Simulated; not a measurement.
# Molecular dynamics, with input and output: SiNH$_{3}$Cl$_{2}$ (part 2 of 3)

SiNH$_{3}$Cl$_{2}$; RHF/def2-SVP. It belongs to a series of runs on one base structure; here: dynamics from the last frame of an earlier run.

Geometry of the input (Å):
```
Si 0.0167  0.0015  0.0210
N  0.0631  -0.0871  1.7350
H  -0.6639  0.2324  2.3740
H  0.9674  0.0560  2.1257
Cl 1.9651  -0.0323  -0.5980
Cl -0.9692  1.7041  -0.6504
H  -0.8639  -1.0109  -0.6131
```

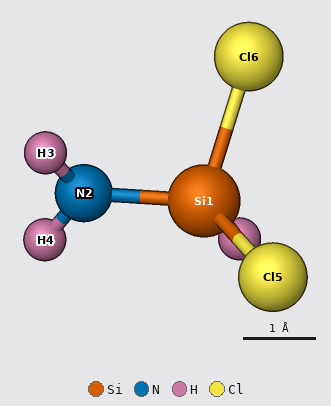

The geometry at step 185 of the log (ball-and-stick view, seen at a tilt; atoms are numbered from 1 in the order of the input).

### The program's output, continued
```
md step   120: t =    60.00 fs  T =   304.2 K  F+E_penalty+E_count = -34390.82019080 eV  E_kin = 0.196623 eV  conserved = -34390.62618238 eV  (26 SCF iters)
md step   121: t =    60.50 fs  T =   297.0 K  F+E_penalty+E_count = -34390.81550505 eV  E_kin = 0.191952 eV  conserved = -34390.62622724 eV  (26 SCF iters)
md step   122: t =    61.00 fs  T =   292.5 K  F+E_penalty+E_count = -34390.81264605 eV  E_kin = 0.189074 eV  conserved = -34390.62630573 eV  (26 SCF iters)
md step   123: t =    61.50 fs  T =   289.1 K  F+E_penalty+E_count = -34390.81041768 eV  E_kin = 0.186832 eV  conserved = -34390.62637745 eV  (26 SCF iters)
md step   124: t =    62.00 fs  T =   284.9 K  F+E_penalty+E_count = -34390.80768917 eV  E_kin = 0.184125 eV  conserved = -34390.62641510 eV  (26 SCF iters)
md step   125: t =    62.50 fs  T =   279.0 K  F+E_penalty+E_count = -34390.80383934 eV  E_kin = 0.180339 eV  conserved = -34390.62640893 eV  (25 SCF iters)
md step   126: t =    63.00 fs  T =   271.6 K  F+E_penalty+E_count = -34390.79893595 eV  E_kin = 0.175539 eV  conserved = -34390.62636291 eV  (25 SCF iters)
md step   127: t =    63.50 fs  T =   263.7 K  F+E_penalty+E_count = -34390.79369565 eV  E_kin = 0.170431 eV  conserved = -34390.62628806 eV  (25 SCF iters)
md step   128: t =    64.00 fs  T =   257.2 K  F+E_penalty+E_count = -34390.78931675 eV  E_kin = 0.166198 eV  conserved = -34390.62619853 eV  (26 SCF iters)
md step   129: t =    64.50 fs  T =   254.2 K  F+E_penalty+E_count = -34390.78724091 eV  E_kin = 0.164265 eV  conserved = -34390.62611278 eV  (25 SCF iters)
md step   130: t =    65.00 fs  T =   256.8 K  F+E_penalty+E_count = -34390.78884135 eV  E_kin = 0.165982 eV  conserved = -34390.62605443 eV  (26 SCF iters)
md step   131: t =    65.50 fs  T =   266.5 K  F+E_penalty+E_count = -34390.79503034 eV  E_kin = 0.172236 eV  conserved = -34390.62605041 eV  (26 SCF iters)
md step   132: t =    66.00 fs  T =   283.2 K  F+E_penalty+E_count = -34390.80583430 eV  E_kin = 0.183035 eV  conserved = -34390.62612127 eV  (26 SCF iters)
md step   133: t =    66.50 fs  T =   305.1 K  F+E_penalty+E_count = -34390.82008226 eV  E_kin = 0.197206 eV  conserved = -34390.62626902 eV  (26 SCF iters)
md step   134: t =    67.00 fs  T =   328.6 K  F+E_penalty+E_count = -34390.83539318 eV  E_kin = 0.212394 eV  conserved = -34390.62646889 eV  (26 SCF iters)
md step   135: t =    67.50 fs  T =   348.8 K  F+E_penalty+E_count = -34390.84858120 eV  E_kin = 0.225460 eV  conserved = -34390.62667142 eV  (26 SCF iters)
md step   136: t =    68.00 fs  T =   360.9 K  F+E_penalty+E_count = -34390.85643547 eV  E_kin = 0.233252 eV  conserved = -34390.62681689 eV  (26 SCF iters)
md step   137: t =    68.50 fs  T =   361.3 K  F+E_penalty+E_count = -34390.85665367 eV  E_kin = 0.233515 eV  conserved = -34390.62685514 eV  (35 SCF iters)
md step   138: t =    69.00 fs  T =   349.1 K  F+E_penalty+E_count = -34390.84861713 eV  E_kin = 0.225648 eV  conserved = -34390.62676522 eV  (26 SCF iters)
md step   139: t =    69.50 fs  T =   326.5 K  F+E_penalty+E_count = -34390.83371451 eV  E_kin = 0.211020 eV  conserved = -34390.62656495 eV  (26 SCF iters)
md step   140: t =    70.00 fs  T =   298.1 K  F+E_penalty+E_count = -34390.81505795 eV  E_kin = 0.192687 eV  conserved = -34390.62630932 eV  (26 SCF iters)
md step   141: t =    70.50 fs  T =   270.1 K  F+E_penalty+E_count = -34390.79663096 eV  E_kin = 0.174560 eV  conserved = -34390.62607188 eV  (26 SCF iters)
md step   142: t =    71.00 fs  T =   248.0 K  F+E_penalty+E_count = -34390.78213909 eV  E_kin = 0.160277 eV  conserved = -34390.62592023 eV  (26 SCF iters)
md step   143: t =    71.50 fs  T =   235.5 K  F+E_penalty+E_count = -34390.77396789 eV  E_kin = 0.152193 eV  conserved = -34390.62588888 eV  (26 SCF iters)
md step   144: t =    72.00 fs  T =   233.4 K  F+E_penalty+E_count = -34390.77263994 eV  E_kin = 0.150840 eV  conserved = -34390.62596897 eV  (26 SCF iters)
md step   145: t =    72.50 fs  T =   239.9 K  F+E_penalty+E_count = -34390.77693259 eV  E_kin = 0.155043 eV  conserved = -34390.62611724 eV  (25 SCF iters)
md step   146: t =    73.00 fs  T =   251.5 K  F+E_penalty+E_count = -34390.78452467 eV  E_kin = 0.162535 eV  conserved = -34390.62627940 eV  (26 SCF iters)
md step   147: t =    73.50 fs  T =   264.3 K  F+E_penalty+E_count = -34390.79284040 eV  E_kin = 0.170787 eV  conserved = -34390.62640967 eV  (25 SCF iters)
md step   148: t =    74.00 fs  T =   275.0 K  F+E_penalty+E_count = -34390.79977239 eV  E_kin = 0.177717 eV  conserved = -34390.62648268 eV  (26 SCF iters)
md step   149: t =    74.50 fs  T =   281.8 K  F+E_penalty+E_count = -34390.80410424 eV  E_kin = 0.182114 eV  conserved = -34390.62649215 eV  (26 SCF iters)
md step   150: t =    75.00 fs  T =   284.3 K  F+E_penalty+E_count = -34390.80562659 eV  E_kin = 0.183758 eV  conserved = -34390.62644678 eV  (26 SCF iters)
md step   151: t =    75.50 fs  T =   283.6 K  F+E_penalty+E_count = -34390.80501620 eV  E_kin = 0.183308 eV  conserved = -34390.62636407 eV  (26 SCF iters)
md step   152: t =    76.00 fs  T =   281.6 K  F+E_penalty+E_count = -34390.80355863 eV  E_kin = 0.182025 eV  conserved = -34390.62626810 eV  (26 SCF iters)
md step   153: t =    76.50 fs  T =   280.6 K  F+E_penalty+E_count = -34390.80275757 eV  E_kin = 0.181384 eV  conserved = -34390.62618722 eV  (26 SCF iters)
md step   154: t =    77.00 fs  T =   282.6 K  F+E_penalty+E_count = -34390.80387237 eV  E_kin = 0.182613 eV  conserved = -34390.62615234 eV  (26 SCF iters)
md step   155: t =    77.50 fs  T =   288.2 K  F+E_penalty+E_count = -34390.80744766 eV  E_kin = 0.186238 eV  conserved = -34390.62618497 eV  (26 SCF iters)
md step   156: t =    78.00 fs  T =   296.7 K  F+E_penalty+E_count = -34390.81297746 eV  E_kin = 0.191747 eV  conserved = -34390.62628953 eV  (26 SCF iters)
md step   157: t =    78.50 fs  T =   305.7 K  F+E_penalty+E_count = -34390.81884843 eV  E_kin = 0.197549 eV  conserved = -34390.62644613 eV  (26 SCF iters)
md step   158: t =    79.00 fs  T =   311.4 K  F+E_penalty+E_count = -34390.82266379 eV  E_kin = 0.201289 eV  conserved = -34390.62661135 eV  (26 SCF iters)
md step   159: t =    79.50 fs  T =   310.3 K  F+E_penalty+E_count = -34390.82192364 eV  E_kin = 0.200522 eV  conserved = -34390.62672950 eV  (26 SCF iters)
md step   160: t =    80.00 fs  T =   299.5 K  F+E_penalty+E_count = -34390.81488961 eV  E_kin = 0.193556 eV  conserved = -34390.62674996 eV  (26 SCF iters)
md step   161: t =    80.50 fs  T =   278.8 K  F+E_penalty+E_count = -34390.80136215 eV  E_kin = 0.180218 eV  conserved = -34390.62664593 eV  (26 SCF iters)
md step   162: t =    81.00 fs  T =   251.0 K  F+E_penalty+E_count = -34390.78307883 eV  E_kin = 0.162230 eV  conserved = -34390.62642895 eV  (26 SCF iters)
md step   163: t =    81.50 fs  T =   221.3 K  F+E_penalty+E_count = -34390.76351622 eV  E_kin = 0.143017 eV  conserved = -34390.62615179 eV  (25 SCF iters)
md step   164: t =    82.00 fs  T =   196.3 K  F+E_penalty+E_count = -34390.74705439 eV  E_kin = 0.126876 eV  conserved = -34390.62589642 eV  (26 SCF iters)
md step   165: t =    82.50 fs  T =   182.2 K  F+E_penalty+E_count = -34390.73770627 eV  E_kin = 0.117741 eV  conserved = -34390.62574532 eV  (35 SCF iters)
md step   166: t =    83.00 fs  T =   182.5 K  F+E_penalty+E_count = -34390.73784760 eV  E_kin = 0.117941 eV  conserved = -34390.62574830 eV  (25 SCF iters)
md step   167: t =    83.50 fs  T =   197.2 K  F+E_penalty+E_count = -34390.74744836 eV  E_kin = 0.127456 eV  conserved = -34390.62590199 eV  (26 SCF iters)
md step   168: t =    84.00 fs  T =   222.7 K  F+E_penalty+E_count = -34390.76411519 eV  E_kin = 0.143948 eV  conserved = -34390.62615353 eV  (26 SCF iters)
md step   169: t =    84.50 fs  T =   253.0 K  F+E_penalty+E_count = -34390.78389020 eV  E_kin = 0.163541 eV  conserved = -34390.62642606 eV  (26 SCF iters)
md step   170: t =    85.00 fs  T =   281.5 K  F+E_penalty+E_count = -34390.80243295 eV  E_kin = 0.181964 eV  conserved = -34390.62664891 eV  (26 SCF iters)
md step   171: t =    85.50 fs  T =   302.7 K  F+E_penalty+E_count = -34390.81612998 eV  E_kin = 0.195646 eV  conserved = -34390.62677724 eV  (26 SCF iters)
md step   172: t =    86.00 fs  T =   313.2 K  F+E_penalty+E_count = -34390.82282249 eV  E_kin = 0.202440 eV  conserved = -34390.62679676 eV  (26 SCF iters)
md step   173: t =    86.50 fs  T =   312.4 K  F+E_penalty+E_count = -34390.82206544 eV  E_kin = 0.201885 eV  conserved = -34390.62671739 eV  (26 SCF iters)
md step   174: t =    87.00 fs  T =   301.8 K  F+E_penalty+E_count = -34390.81499325 eV  E_kin = 0.195085 eV  conserved = -34390.62656542 eV  (26 SCF iters)
md step   175: t =    87.50 fs  T =   285.2 K  F+E_penalty+E_count = -34390.80391263 eV  E_kin = 0.184309 eV  conserved = -34390.62637697 eV  (26 SCF iters)
md step   176: t =    88.00 fs  T =   266.8 K  F+E_penalty+E_count = -34390.79172756 eV  E_kin = 0.172417 eV  conserved = -34390.62619317 eV  (26 SCF iters)
md step   177: t =    88.50 fs  T =   251.0 K  F+E_penalty+E_count = -34390.78128094 eV  E_kin = 0.162214 eV  conserved = -34390.62605469 eV  (26 SCF iters)
md step   178: t =    89.00 fs  T =   241.1 K  F+E_penalty+E_count = -34390.77471074 eV  E_kin = 0.155805 eV  conserved = -34390.62599421 eV  (26 SCF iters)
md step   179: t =    89.50 fs  T =   238.5 K  F+E_penalty+E_count = -34390.77294704 eV  E_kin = 0.154112 eV  conserved = -34390.62602483 eV  (26 SCF iters)
md step   180: t =    90.00 fs  T =   242.4 K  F+E_penalty+E_count = -34390.77550033 eV  E_kin = 0.156656 eV  conserved = -34390.62613716 eV  (26 SCF iters)
md step   181: t =    90.50 fs  T =   250.2 K  F+E_penalty+E_count = -34390.78062567 eV  E_kin = 0.161729 eV  conserved = -34390.62629678 eV  (26 SCF iters)
md step   182: t =    91.00 fs  T =   258.3 K  F+E_penalty+E_count = -34390.78586983 eV  E_kin = 0.166931 eV  conserved = -34390.62645237 eV  (26 SCF iters)
md step   183: t =    91.50 fs  T =   263.0 K  F+E_penalty+E_count = -34390.78887609 eV  E_kin = 0.169958 eV  conserved = -34390.62654939 eV  (26 SCF iters)
md step   184: t =    92.00 fs  T =   262.2 K  F+E_penalty+E_count = -34390.78822879 eV  E_kin = 0.169434 eV  conserved = -34390.62654704 eV  (26 SCF iters)
md step   185: t =    92.50 fs  T =   256.1 K  F+E_penalty+E_count = -34390.78407031 eV  E_kin = 0.165507 eV  conserved = -34390.62643589 eV  (26 SCF iters)
md step   186: t =    93.00 fs  T =   247.5 K  F+E_penalty+E_count = -34390.77823171 eV  E_kin = 0.159978 eV  conserved = -34390.62624582 eV  (25 SCF iters)
md step   187: t =    93.50 fs  T =   241.1 K  F+E_penalty+E_count = -34390.77373845 eV  E_kin = 0.155804 eV  conserved = -34390.62604440 eV  (26 SCF iters)
md step   188: t =    94.00 fs  T =   241.5 K  F+E_penalty+E_count = -34390.77375664 eV  E_kin = 0.156071 eV  conserved = -34390.62591350 eV  (26 SCF iters)
md step   189: t =    94.50 fs  T =   251.9 K  F+E_penalty+E_count = -34390.78033470 eV  E_kin = 0.162772 eV  conserved = -34390.62591442 eV  (26 SCF iters)
md step   190: t =    95.00 fs  T =   272.2 K  F+E_penalty+E_count = -34390.79346543 eV  E_kin = 0.175891 eV  conserved = -34390.62605896 eV  (26 SCF iters)
md step   191: t =    95.50 fs  T =   299.0 K  F+E_penalty+E_count = -34390.81090270 eV  E_kin = 0.193231 eV  conserved = -34390.62630350 eV  (25 SCF iters)
md step   192: t =    96.00 fs  T =   326.5 K  F+E_penalty+E_count = -34390.82881689 eV  E_kin = 0.211037 eV  conserved = -34390.62657269 eV  (26 SCF iters)
md step   193: t =    96.50 fs  T =   348.4 K  F+E_penalty+E_count = -34390.84296516 eV  E_kin = 0.225144 eV  conserved = -34390.62678937 eV  (35 SCF iters)
md step   194: t =    97.00 fs  T =   359.2 K  F+E_penalty+E_count = -34390.84989162 eV  E_kin = 0.232140 eV  conserved = -34390.62690184 eV  (26 SCF iters)
md step   195: t =    97.50 fs  T =   356.2 K  F+E_penalty+E_count = -34390.84775820 eV  E_kin = 0.230200 eV  conserved = -34390.62689179 eV  (26 SCF iters)
md step   196: t =    98.00 fs  T =   339.5 K  F+E_penalty+E_count = -34390.83666195 eV  E_kin = 0.219403 eV  conserved = -34390.62676969 eV  (25 SCF iters)
md step   197: t =    98.50 fs  T =   311.9 K  F+E_penalty+E_count = -34390.81849221 eV  E_kin = 0.201603 eV  conserved = -34390.62656556 eV  (26 SCF iters)
md step   198: t =    99.00 fs  T =   278.5 K  F+E_penalty+E_count = -34390.79646119 eV  E_kin = 0.179967 eV  conserved = -34390.62632120 eV  (26 SCF iters)
md step   199: t =    99.50 fs  T =   245.0 K  F+E_penalty+E_count = -34390.77443363 eV  E_kin = 0.158312 eV  conserved = -34390.62608424 eV  (25 SCF iters)
md step   200: t =   100.00 fs  T =   217.1 K  F+E_penalty+E_count = -34390.75616074 eV  E_kin = 0.140343 eV  conserved = -34390.62590164 eV  (25 SCF iters)
md step   201: t =   100.50 fs  T =   199.5 K  F+E_penalty+E_count = -34390.74453005 eV  E_kin = 0.128914 eV  conserved = -34390.62581157 eV  (25 SCF iters)
md step   202: t =   101.00 fs  T =   194.1 K  F+E_penalty+E_count = -34390.74096694 eV  E_kin = 0.125438 eV  conserved = -34390.62583332 eV  (25 SCF iters)
md step   203: t =   101.50 fs  T =   200.5 K  F+E_penalty+E_count = -34390.74513370 eV  E_kin = 0.129588 eV  conserved = -34390.62596179 eV  (26 SCF iters)
md step   204: t =   102.00 fs  T =   215.7 K  F+E_penalty+E_count = -34390.75502274 eV  E_kin = 0.139394 eV  conserved = -34390.62616571 eV  (26 SCF iters)
md step   205: t =   102.50 fs  T =   234.8 K  F+E_penalty+E_count = -34390.76745858 eV  E_kin = 0.151736 eV  conserved = -34390.62639327 eV  (26 SCF iters)
md step   206: t =   103.00 fs  T =   252.4 K  F+E_penalty+E_count = -34390.77891580 eV  E_kin = 0.163150 eV  conserved = -34390.62658415 eV  (26 SCF iters)
md step   207: t =   103.50 fs  T =   264.2 K  F+E_penalty+E_count = -34390.78646649 eV  E_kin = 0.170759 eV  conserved = -34390.62668430 eV  (26 SCF iters)
md step   208: t =   104.00 fs  T =   267.8 K  F+E_penalty+E_count = -34390.78861153 eV  E_kin = 0.173090 eV  conserved = -34390.62666383 eV  (26 SCF iters)
md step   209: t =   104.50 fs  T =   263.8 K  F+E_penalty+E_count = -34390.78572408 eV  E_kin = 0.170502 eV  conserved = -34390.62653134 eV  (26 SCF iters)
md step   210: t =   105.00 fs  T =   255.3 K  F+E_penalty+E_count = -34390.77989175 eV  E_kin = 0.165029 eV  conserved = -34390.62633750 eV  (25 SCF iters)
md step   211: t =   105.50 fs  T =   246.9 K  F+E_penalty+E_count = -34390.77411754 eV  E_kin = 0.159595 eV  conserved = -34390.62616023 eV  (26 SCF iters)
md step   212: t =   106.00 fs  T =   242.7 K  F+E_penalty+E_count = -34390.77111844 eV  E_kin = 0.156844 eV  conserved = -34390.62607272 eV  (26 SCF iters)
md step   213: t =   106.50 fs  T =   244.6 K  F+E_penalty+E_count = -34390.77220919 eV  E_kin = 0.158061 eV  conserved = -34390.62610896 eV  (25 SCF iters)
md step   214: t =   107.00 fs  T =   251.7 K  F+E_penalty+E_count = -34390.77678428 eV  E_kin = 0.162665 eV  conserved = -34390.62624791 eV  (26 SCF iters)
md step   215: t =   107.50 fs  T =   260.7 K  F+E_penalty+E_count = -34390.78263178 eV  E_kin = 0.168510 eV  conserved = -34390.62642687 eV  (25 SCF iters)
md step   216: t =   108.00 fs  T =   267.4 K  F+E_penalty+E_count = -34390.78688820 eV  E_kin = 0.172803 eV  conserved = -34390.62657411 eV  (26 SCF iters)
md step   217: t =   108.50 fs  T =   268.0 K  F+E_penalty+E_count = -34390.78715693 eV  E_kin = 0.173199 eV  conserved = -34390.62663606 eV  (26 SCF iters)
md step   218: t =   109.00 fs  T =   260.9 K  F+E_penalty+E_count = -34390.78234347 eV  E_kin = 0.168615 eV  conserved = -34390.62659523 eV  (25 SCF iters)
md step   219: t =   109.50 fs  T =   246.9 K  F+E_penalty+E_count = -34390.77296718 eV  E_kin = 0.159553 eV  conserved = -34390.62646462 eV  (25 SCF iters)
md step   220: t =   110.00 fs  T =   228.9 K  F+E_penalty+E_count = -34390.76098319 eV  E_kin = 0.147930 eV  conserved = -34390.62627801 eV  (26 SCF iters)
md step   221: t =   110.50 fs  T =   211.3 K  F+E_penalty+E_count = -34390.74926522 eV  E_kin = 0.136577 eV  conserved = -34390.62607819 eV  (35 SCF iters)
md step   222: t =   111.00 fs  T =   198.9 K  F+E_penalty+E_count = -34390.74092921 eV  E_kin = 0.128567 eV  conserved = -34390.62590793 eV  (26 SCF iters)
md step   223: t =   111.50 fs  T =   195.8 K  F+E_penalty+E_count = -34390.73864456 eV  E_kin = 0.126540 eV  conserved = -34390.62580407 eV  (25 SCF iters)
md step   224: t =   112.00 fs  T =   204.4 K  F+E_penalty+E_count = -34390.74404581 eV  E_kin = 0.132114 eV  conserved = -34390.62579072 eV  (26 SCF iters)
md step   225: t =   112.50 fs  T =   225.1 K  F+E_penalty+E_count = -34390.75734394 eV  E_kin = 0.145502 eV  conserved = -34390.62587448 eV  (25 SCF iters)
md step   226: t =   113.00 fs  T =   255.9 K  F+E_penalty+E_count = -34390.77721219 eV  E_kin = 0.165400 eV  conserved = -34390.62604399 eV  (26 SCF iters)
md step   227: t =   113.50 fs  T =   292.7 K  F+E_penalty+E_count = -34390.80097525 eV  E_kin = 0.189167 eV  conserved = -34390.62626946 eV  (26 SCF iters)
md step   228: t =   114.00 fs  T =   330.0 K  F+E_penalty+E_count = -34390.82508736 eV  E_kin = 0.213303 eV  conserved = -34390.62650773 eV  (26 SCF iters)
md step   229: t =   114.50 fs  T =   362.3 K  F+E_penalty+E_count = -34390.84582358 eV  E_kin = 0.234131 eV  conserved = -34390.62670850 eV  (25 SCF iters)
md step   230: t =   115.00 fs  T =   384.6 K  F+E_penalty+E_count = -34390.86007348 eV  E_kin = 0.248579 eV  conserved = -34390.62682598 eV  (26 SCF iters)
md step   231: t =   115.50 fs  T =   394.4 K  F+E_penalty+E_count = -34390.86607291 eV  E_kin = 0.254905 eV  conserved = -34390.62682755 eV  (26 SCF iters)
md step   232: t =   116.00 fs  T =   391.7 K  F+E_penalty+E_count = -34390.86389150 eV  E_kin = 0.253172 eV  conserved = -34390.62670949 eV  (26 SCF iters)
md step   233: t =   116.50 fs  T =   379.5 K  F+E_penalty+E_count = -34390.85546444 eV  E_kin = 0.245271 eV  conserved = -34390.62650539 eV  (26 SCF iters)
md step   234: t =   117.00 fs  T =   362.7 K  F+E_penalty+E_count = -34390.84404735 eV  E_kin = 0.234387 eV  conserved = -34390.62628179 eV  (25 SCF iters)
md step   235: t =   117.50 fs  T =   346.6 K  F+E_penalty+E_count = -34390.83317615 eV  E_kin = 0.223977 eV  conserved = -34390.62611570 eV  (25 SCF iters)
md step   236: t =   118.00 fs  T =   335.2 K  F+E_penalty+E_count = -34390.82548315 eV  E_kin = 0.216623 eV  conserved = -34390.62606081 eV  (26 SCF iters)
md step   237: t =   118.50 fs  T =   329.9 K  F+E_penalty+E_count = -34390.82187531 eV  E_kin = 0.213232 eV  conserved = -34390.62612206 eV  (26 SCF iters)
md step   238: t =   119.00 fs  T =   329.5 K  F+E_penalty+E_count = -34390.82145082 eV  E_kin = 0.212951 eV  conserved = -34390.62625565 eV  (26 SCF iters)
md step   239: t =   119.50 fs  T =   330.8 K  F+E_penalty+E_count = -34390.82215485 eV  E_kin = 0.213795 eV  conserved = -34390.62639441 eV  (26 SCF iters)
md step   240: t =   120.00 fs  T =   330.6 K  F+E_penalty+E_count = -34390.82180404 eV  E_kin = 0.213638 eV  conserved = -34390.62648027 eV  (26 SCF iters)
md step   241: t =   120.50 fs  T =   326.6 K  F+E_penalty+E_count = -34390.81899251 eV  E_kin = 0.211100 eV  conserved = -34390.62648555 eV  (26 SCF iters)
md step   242: t =   121.00 fs  T =   318.7 K  F+E_penalty+E_count = -34390.81355164 eV  E_kin = 0.206006 eV  conserved = -34390.62641475 eV  (26 SCF iters)
md step   243: t =   121.50 fs  T =   308.4 K  F+E_penalty+E_count = -34390.80650719 eV  E_kin = 0.199350 eV  conserved = -34390.62629555 eV  (26 SCF iters)
md step   244: t =   122.00 fs  T =   298.5 K  F+E_penalty+E_count = -34390.79966597 eV  E_kin = 0.192900 eV  conserved = -34390.62616574 eV  (26 SCF iters)
md step   245: t =   122.50 fs  T =   291.9 K  F+E_penalty+E_count = -34390.79502817 eV  E_kin = 0.188623 eV  conserved = -34390.62606200 eV  (26 SCF iters)
md step   246: t =   123.00 fs  T =   291.0 K  F+E_penalty+E_count = -34390.79419950 eV  E_kin = 0.188100 eV  conserved = -34390.62601285 eV  (25 SCF iters)
md step   247: t =   123.50 fs  T =   297.2 K  F+E_penalty+E_count = -34390.79792735 eV  E_kin = 0.192068 eV  conserved = -34390.62603370 eV  (24 SCF iters)
md step   248: t =   124.00 fs  T =   309.7 K  F+E_penalty+E_count = -34390.80584636 eV  E_kin = 0.200168 eV  conserved = -34390.62612428 eV  (26 SCF iters)
md step   249: t =   124.50 fs  T =   326.4 K  F+E_penalty+E_count = -34390.81647712 eV  E_kin = 0.210940 eV  conserved = -34390.62626916 eV  (34 SCF iters)
these checks for a lower state are left out or cut short: starts, cluster_reference, orbital_swaps, neighbouring_geometries, increment
843 factors; integrals over basis functions are off by at most 9.3e-4 eV
mean field -34390.82747441 eV, -1263.8395987444 hartree, gradient 1.4e-5 eV, S^2 0.000000; 0 other end points of the search recorded, 0 dependent functions left out
the calculation of the forces begins
reference -34390.82747441 eV, -1263.8395987444 hartree; 29, 29 occupied and 54, 54 virtual orbitals, 843 factors
843 factors; integrals over basis functions are off by at most 9.3e-4 eV
mean field -34390.82747441 eV, -1263.8395987444 hartree, gradient 1.4e-5 eV, S^2 0.000000; 1 other end points of the search recorded, 0 dependent functions left out
the calculation of the forces begins
reference -34390.82747441 eV, -1263.8395987444 hartree; 29, 29 occupied and 54, 54 virtual orbitals, 843 factors
md step   250: t =   125.00 fs  T =   343.6 K  F+E_penalty+E_count = -34390.82747441 eV  E_kin = 0.222069 eV  conserved = -34390.62644044 eV  (34 SCF iters)
```

Timing: the run behind this (7 atoms in its input) needed 6.4 min of wall time on one thread of Intel Xeon Platinum 8259CL (Skylake/Cascade Lake), with a peak memory of 0.17 GiB. Command: `dft run input.yaml --threads 1 --pin off --max-ram 2048MiB --backend cpu --events-out ev --progress --plain --runs-dir out`. The host was shared, and the program was a development build.
